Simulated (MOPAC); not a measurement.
Geometry relaxation, with input and output: BSiHSF2 (part 1 of 2)

The run: geometry relaxation of BSiHSF2, SMILES FB1S[SiH]1F. Method and program: PM6-DH+, closed shell, dispersion DH+ (MOPAC 23.2.5).

The atoms were displaced at random from an optimised geometry.

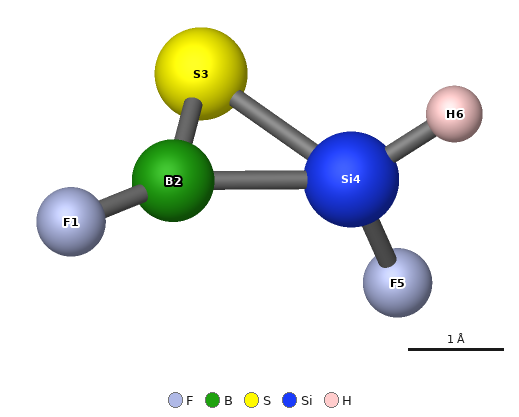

The starting structure (ball-and-stick view, seen at a tilt; atoms are numbered from 1 in the order of the input).

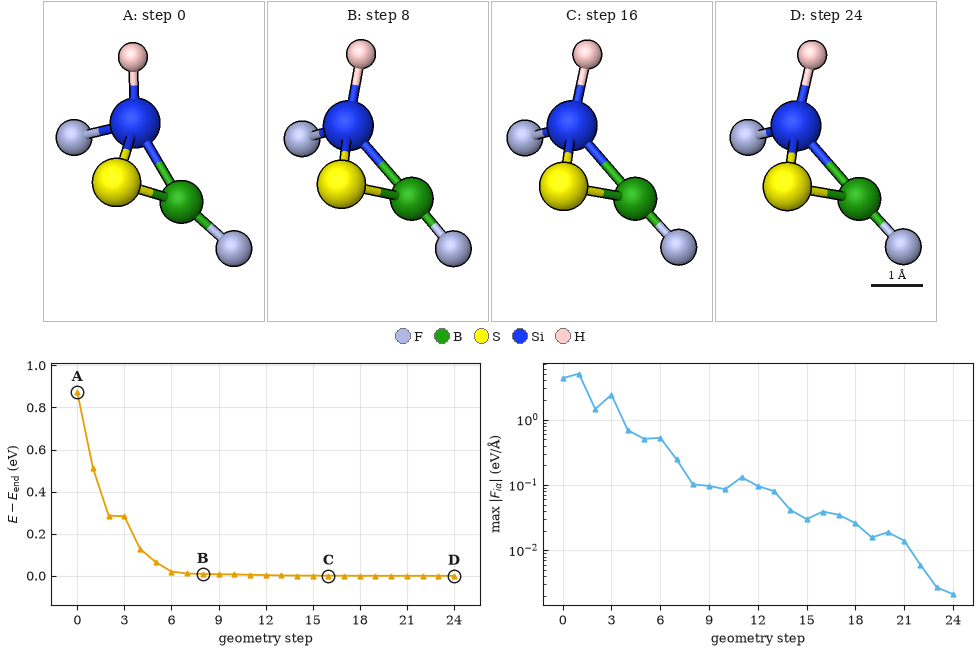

Frames of the relaxation (ball-and-stick view, seen at an oblique angle) above the curves, on which the letters mark them (steps are counted from 0).

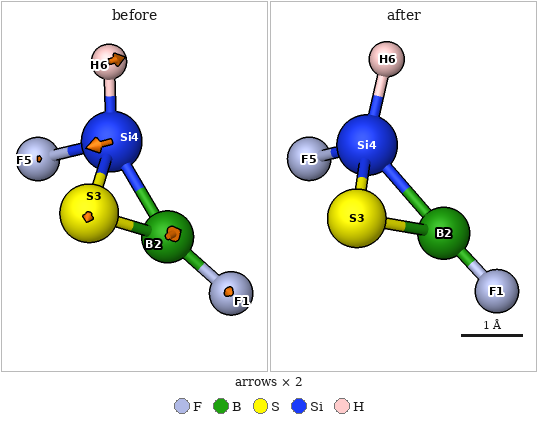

Before (left) and after (right) the relaxation, at one scale (ball-and-stick view, seen at an oblique angle). The orange arrows give the displacements, magnified 2 times. Over 24 geometry steps the energy falls by 0.873 eV. Largest force component: 4.3 eV/Å at the start, 0.0021 eV/Å at the end. Si4 moves most after the best rigid fit: 0.25 Å. By element the largest moves are Si 0.25 Å, B 0.21 Å, H 0.16 Å, S 0.10 Å, F 0.10 Å. Distances before and after: B2–S3 1.694 → 1.912 Å, Si4–H6 1.324 → 1.446 Å, Si4–F5 1.663 → 1.567 Å, F1–B2 1.397 → 1.303 Å. Among the angles that change: F1–B2–Si4 151.5° → 175.5°, F1–B2–S3 137.9° → 120.4°, B2–Si4–H6 139.6° → 124.9°. (Atoms are counted from 1 in the order of the input.)

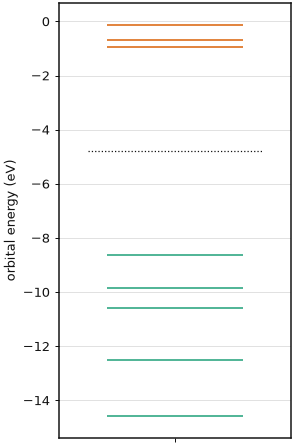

Orbital energies near the frontier; the dotted line parts filled from empty levels, and levels within 0.02 eV of each other stand side by side. Highest filled −8.62 eV, lowest empty −0.96 eV, 7.66 eV apart.

The input and output of the run follow.

**Input (calc.mop)**
```
PM6-DH+ CYCLES=300 GNORM=0.1 EF AUX(PRECISION=9) THREADS=1
BF2HSSi
FB1S[SiH]1F
F      0.222950    -2.522833     0.171712
B     -0.123972    -1.173151     0.071985
S     -1.509268    -0.252153    -0.248667
Si     0.295356     0.708175     0.249526
F      0.880982     1.452223    -1.117296
H      0.187245     1.687083     1.134895
```

Launch command:
```bash
mopac calc.mop
```

**What the program printed**
```
MOPAC v23.2.5
PM6-DH+ CALCULATION RESULTS

 *  PM6-DH+    - CORRECT DISPERSION AND HYDROGEN BOND TERMS USING PM6-DH+
 *  EF         - USE EF ROUTINE FOR MINIMUM SEARCH
 *  THREADS=1  - MULTI-THREADING NOT USED
 *  CYCLES=    - DO A MAXIMUM OF 300 STEPS
 *  GNORM      - EXIT WHEN GRADIENT NORM DROPS BELOW 0.100
 *  AUX        - OUTPUT AUXILIARY INFORMATION
PM6-DH+ CYCLES=300 GNORM=0.1 EF AUX(PRECISION=9) THREADS=1
 BF2HSSi
 FB1S[SiH]1F
   ATOM   CHEMICAL          X               Y               Z
  NUMBER   SYMBOL      (ANGSTROMS)     (ANGSTROMS)     (ANGSTROMS)

     1       F          0.22295000  *  -2.52283300  *   0.17171200  *
     2       B         -0.12397200  *  -1.17315100  *   0.07198500  *
     3       S         -1.50926800  *  -0.25215300  *  -0.24866700  *
     4      Si          0.29535600  *   0.70817500  *   0.24952600  *
     5       F          0.88098200  *   1.45222300  *  -1.11729600  *
     6       H          0.18724500  *   1.68708300  *   1.13489500  *

          CARTESIAN COORDINATES

    NO.       ATOM           X           Y           Z

     1         F          0.2230     -2.5228      0.1717
     2         B         -0.1240     -1.1732      0.0720
     3         S         -1.5093     -0.2522     -0.2487
     4        Si          0.2954      0.7082      0.2495
     5         F          0.8810      1.4522     -1.1173
     6         H          0.1872      1.6871      1.1349

 "Third-Generation Hydrogen-Bonding Corrections for Semiempirical QM Methods and Force Fields"

           Empirical Formula: H F2 B S Si  =     6 atoms

      MOLECULAR POINT GROUP   :   C1

      RHF CALCULATION, NO. OF DOUBLY OCCUPIED LEVELS = 14

          Geometry optimization using EF

          *********************************************
          *                                           *
          *                 WARNING                   *
          *                                           *
          *********************************************

          Dispersion parameters missing for Silicon

          *********************************************
          *                                           *
          *              END OF WARNING               *
          *                                           *
          *********************************************

          DIAGONAL MATRIX USED AS START HESSIAN

 CYCLE:     1 TIME:   0.012 TIME LEFT:  2.00D  GRAD.:   188.629 HEAT: -127.8872
 CYCLE:     2 TIME:   0.008 TIME LEFT:  2.00D  GRAD.:   163.632 HEAT: -136.2312
 CYCLE:     3 TIME:   0.008 TIME LEFT:  2.00D  GRAD.:    66.552 HEAT: -141.4281
 CYCLE:     4 TIME:   0.008 TIME LEFT:  2.00D  GRAD.:    79.541 HEAT: -141.5068
 CYCLE:     5 TIME:   0.004 TIME LEFT:  2.00D  GRAD.:    29.135 HEAT: -145.0663
 CYCLE:     6 TIME:   0.008 TIME LEFT:  2.00D  GRAD.:    22.190 HEAT: -146.5237
 CYCLE:     7 TIME:   0.004 TIME LEFT:  2.00D  GRAD.:    20.055 HEAT: -147.5564
 CYCLE:     8 TIME:   0.008 TIME LEFT:  2.00D  GRAD.:    10.103 HEAT: -147.7696
 CYCLE:     9 TIME:   0.004 TIME LEFT:  2.00D  GRAD.:     4.271 HEAT: -147.8277
 CYCLE:    10 TIME:   0.004 TIME LEFT:  2.00D  GRAD.:     3.786 HEAT: -147.8483
 CYCLE:    11 TIME:   0.008 TIME LEFT:  2.00D  GRAD.:     4.259 HEAT: -147.8697
 CYCLE:    12 TIME:   0.004 TIME LEFT:  2.00D  GRAD.:     5.080 HEAT: -147.9131
 CYCLE:    13 TIME:   0.004 TIME LEFT:  2.00D  GRAD.:     3.878 HEAT: -147.9434
 CYCLE:    14 TIME:   0.008 TIME LEFT:  2.00D  GRAD.:     4.022 HEAT: -147.9866
 CYCLE:    15 TIME:   0.004 TIME LEFT:  2.00D  GRAD.:     1.710 HEAT: -147.9979
 CYCLE:    16 TIME:   0.004 TIME LEFT:  2.00D  GRAD.:     1.154 HEAT: -148.0020
 CYCLE:    17 TIME:   0.004 TIME LEFT:  2.00D  GRAD.:     1.715 HEAT: -148.0097
 CYCLE:    18 TIME:   0.008 TIME LEFT:  2.00D  GRAD.:     1.729 HEAT: -148.0142
 CYCLE:    19 TIME:   0.004 TIME LEFT:  2.00D  GRAD.:     0.906 HEAT: -148.0208
 CYCLE:    20 TIME:   0.004 TIME LEFT:  2.00D  GRAD.:     0.587 HEAT: -148.0224
 CYCLE:    21 TIME:   0.008 TIME LEFT:  2.00D  GRAD.:     0.633 HEAT: -148.0237
 CYCLE:    22 TIME:   0.004 TIME LEFT:  2.00D  GRAD.:     0.468 HEAT: -148.0242
 CYCLE:    23 TIME:   0.004 TIME LEFT:  2.00D  GRAD.:     0.237 HEAT: -148.0250
 CYCLE:    24 TIME:   0.008 TIME LEFT:  2.00D  GRAD.:     0.121 HEAT: -148.0251
 CYCLE:    25 TIME:   0.004 TIME LEFT:  2.00D  GRAD.:     0.093 HEAT: -148.0251

     GRADIENT =  0.09253 IS LESS THAN CUTOFF =  0.10000

 -------------------------------------------------------------------------------
 PM6-DH+ CYCLES=300 GNORM=0.1 EF AUX(PRECISION=9) THREADS=1
 BF2HSSi
 FB1S[SiH]1F

     GEOMETRY OPTIMISED USING EIGENVECTOR FOLLOWING (EF).
     SCF FIELD WAS ACHIEVED

                              PM6-DH+ CALCULATION

          FINAL HEAT OF FORMATION =       -148.02513 KCAL/MOL =    -619.33714 KJ/MOL

          COSMO AREA              =        122.05 SQUARE ANGSTROMS
          COSMO VOLUME            =        113.07 CUBIC ANGSTROMS

          GRADIENT NORM           =          0.09253          =       0.03777 PER ATOM
          IONIZATION POTENTIAL    =          8.622653 EV
          HOMO LUMO ENERGIES (EV) =         -8.623 -0.957
          NO. OF FILLED LEVELS    =         14
          MOLECULAR WEIGHT        =        109.9602         POINT GROUP:  C1

          MOLECULAR DIMENSIONS (Angstroms)

            Atom       Atom       Distance
            H     6    F     1     4.25143
            F     5    S     3     2.71309
            F     1    S     3     1.69738

          SCF CALCULATIONS        =         27

          WALL-CLOCK TIME         =      0.160 SECONDS
          COMPUTATION TIME        =      0.123 SECONDS

   ATOM   CHEMICAL          X               Y               Z
  NUMBER   SYMBOL      (ANGSTROMS)     (ANGSTROMS)     (ANGSTROMS)

     1       F          0.14454770  *  -2.49226370  *   0.15176976  *
     2       B          0.09358712  *  -1.19073365  *   0.14285084  *
     3       S         -1.54842609  *  -0.28877611  *  -0.23890280  *
     4      Si          0.17214532  *   0.76935446  *   0.13205102  *
     5       F          0.94758077  *   1.42956853  *  -1.05824713  *
     6       H          0.39724572  *   1.59390164  *   1.29808144  *

                             CARTESIAN COORDINATES

   1    F        0.144547698    -2.492263696     0.151769757
   2    B        0.093587118    -1.190733654     0.142850841
   3    S       -1.548426092    -0.288776106    -0.238902799
   4   Si        0.172145318     0.769354460     0.132051017
   5    F        0.947580770     1.429568525    -1.058247133
   6    H        0.397245715     1.593901636     1.298081444

           Empirical Formula: H F2 B S Si  =     6 atoms

      MOLECULAR POINT GROUP   :   C1

                  EIGENVALUES
 -41.66746 -41.15104 -29.75185 -18.03918 -17.92217 -16.58896 -16.41229 -16.16544
 -16.08105 -14.58653 -12.50903 -10.58335  -9.84819  -8.62265  -0.95674  -0.67441
  -0.11695   0.18667   0.57214   0.82293   0.99509   1.16613   1.39896   2.10660
   2.19311   2.29421   2.49917   2.68800   3.31074   4.12530   4.31647

              NET ATOMIC CHARGES AND DIPOLE CONTRIBUTIONS

  ATOM NO.   TYPE          CHARGE      No. of ELECS.   s-Pop       p-Pop       d-Pop
    1          F          -0.241288        7.2413     1.94404     5.29725
    2          B           0.366707        2.6333     1.24070     1.39259
    3          S          -0.517680        6.5177     1.92817     4.48426     0.10525
    4         Si           0.681640        3.3184     1.10106     1.19843     1.01887
    5          F          -0.298355        7.2984     1.92687     5.37148
    6          H           0.008976        0.9910     0.99102
 DIPOLE           X         Y         Z       TOTAL
 POINT-CHG.     3.070     2.048     2.675     4.558
 HYBRID        -1.662    -0.841    -1.306     2.275
 SUM            1.409     1.207     1.369     2.305

          ATOMIC ORBITAL ELECTRON POPULATIONS

     Atom    s        px        py        pz      x^2-y^2     xz        z^2       yz        xy
    1  F   1.94404   1.93953   1.45970   1.89802
    2  B   1.24070   0.50431   0.64578   0.24250
    3  S   1.92817   1.49495   1.36217   1.62714   0.01130   0.02575   0.01462   0.00319   0.05039
    4 Si   1.10106   0.31778   0.44039   0.44026   0.19668   0.17357   0.19369   0.25730   0.19763
    5  F   1.92687   1.80169   1.81985   1.74994
    6  H   0.99102

 *                    *
 * JOB ENDED NORMALLY *
 *                    *

 TOTAL JOB TIME:             0.17 SECONDS

 == MOPAC DONE ==
```

**Trajectory as extended XYZ (Å, eV, eV/Å), 25 frames, from step=0 to step=24**
```
6
Properties=species:S:1:pos:R:3:forces:R:3 step=0 energy=-5.54572
F     0.2230   -2.5228    0.1717   -1.0027   2.6928  -0.3614
B    -0.1240   -1.1732    0.0720    3.1218  -4.3067   1.1040
S    -1.5093   -0.2522   -0.2487   -2.4756   0.6783  -0.6084
Si    0.2954    0.7082    0.2495    0.4539   0.3608  -3.5710
F     0.8810    1.4522   -1.1173   -0.2972  -0.8699   1.5136
H     0.1872    1.6871    1.1349    0.1999   1.4446   1.9232
6
Properties=species:S:1:pos:R:3:forces:R:3 step=1 energy=-5.90754
F     0.2150   -2.4620    0.1633    0.5376  -4.2932   0.0662
B    -0.0718   -1.2735    0.1162   -0.0181   5.0489   0.0252
S    -1.5419   -0.2407   -0.2460    0.1013  -0.2885  -0.0054
Si    0.3064    0.7149    0.1548   -1.8439  -0.6503   0.6503
F     0.8776    1.4366   -1.0464    0.7909   0.3622  -0.8912
H     0.1910    1.7193    1.2036    0.4322  -0.1791   0.1547
6
Properties=species:S:1:pos:R:3:forces:R:3 step=2 energy=-6.13291
F     0.2197   -2.5137    0.1612   -0.5690   0.8426  -0.0744
B    -0.0609   -1.2130    0.1292    1.0906  -0.8802   0.1533
S    -1.5456   -0.2370   -0.2443   -0.2124  -0.2245  -0.0859
Si    0.2908    0.7102    0.1423   -1.4472   0.4952   1.0524
F     0.8872    1.4423   -1.0466    0.7176   0.3007  -0.7856
H     0.1968    1.7248    1.2276    0.4204  -0.5338  -0.2598
```
